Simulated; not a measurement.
# AlH2Cl (SMILES [H][Al]([H])[Cl]): methods side by side

AlH2Cl: 4 atoms, total charge 0, spin state singlet. As SMILES, `[H][Al]([H])[Cl]`. The shape comes from GFN2-xTB, which is rough for such elements, and wasn't checked as a minimum.

```csv
atom,x (Å),y (Å),z (Å)
Al,0.0498,0.0829,-0.0022
H,1.5870,0.1095,0.0133
H,-0.6511,1.4514,-0.0195
Cl,-0.9857,-1.6439,0.0084
```

Each level gives the energy change with the Al1–Cl4 bond stretched from 2.014 to 5.034 Å (eV). The values are calculated.

```json
{"level": "SVWN5/STO-3G (restricted)", "kind": "LDA", "program": "unnamed code", "value (eV)": "6.32", "less FCI/STO-3G": "+0.29", "CPU time (all runs)": "1.9 s"}
{"level": "BLYP/STO-3G (restricted)", "kind": "GGA", "program": "unnamed code", "value (eV)": "5.77", "less FCI/STO-3G": "-0.26", "CPU time (all runs)": "3.1 s"}
{"level": "r2SCAN0/STO-3G (restricted)", "kind": "hybrid meta-GGA", "program": "unnamed code", "value (eV)": "6.88", "less FCI/STO-3G": "+0.85", "CPU time (all runs)": "10 s"}
{"level": "CAM-B3LYP/STO-3G (restricted)", "kind": "range-separated hybrid", "program": "unnamed code", "value (eV)": "7.17", "less FCI/STO-3G": "+1.14", "CPU time (all runs)": "3.3 s"}
{"level": "wB97X/STO-3G (restricted)", "kind": "range-separated hybrid", "program": "unnamed code", "value (eV)": "7.52", "less FCI/STO-3G": "+1.49", "CPU time (all runs)": "17 s"}
{"level": "B2PLYP/STO-3G (restricted)", "kind": "double hybrid", "program": "unnamed code", "value (eV)": "6.19", "less FCI/STO-3G": "+0.16", "CPU time (all runs)": "3.9 s"}
{"level": "CCSDT/STO-3G (restricted)", "kind": "coupled cluster or CI", "program": "unnamed code", "value (eV)": "6.04", "less FCI/STO-3G": "+0.01", "CPU time (all runs)": "0.85 s"}
{"level": "FCI/STO-3G", "kind": "exact in the basis", "program": "unnamed code", "value (eV)": "6.03", "less FCI/STO-3G": "0.00", "CPU time (all runs)": "1 s"}
```

FCI/STO-3G is exact within its basis and frozen core, so for wave-function methods in that basis the difference is their error; functionals converge differently with the basis, so for them it is only a difference. The first shape isn't each level's own minimum. The values span 5.77 to 7.52 eV. All rows use very small basis sets, so even the best lies far from the true value. Times are those of the runs behind each value, whatever else they computed, on shared processors: orders of magnitude only.

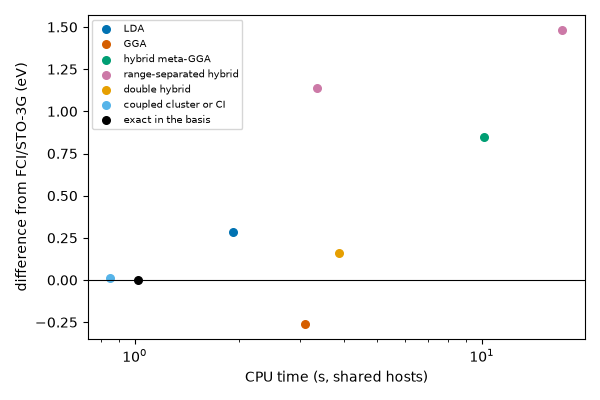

Difference from FCI/STO-3G against processor time, one point a level.

Hardware for the timed runs behind this: one thread of Arm Neoverse V1. The hosts were shared with other jobs. The program was a development build.
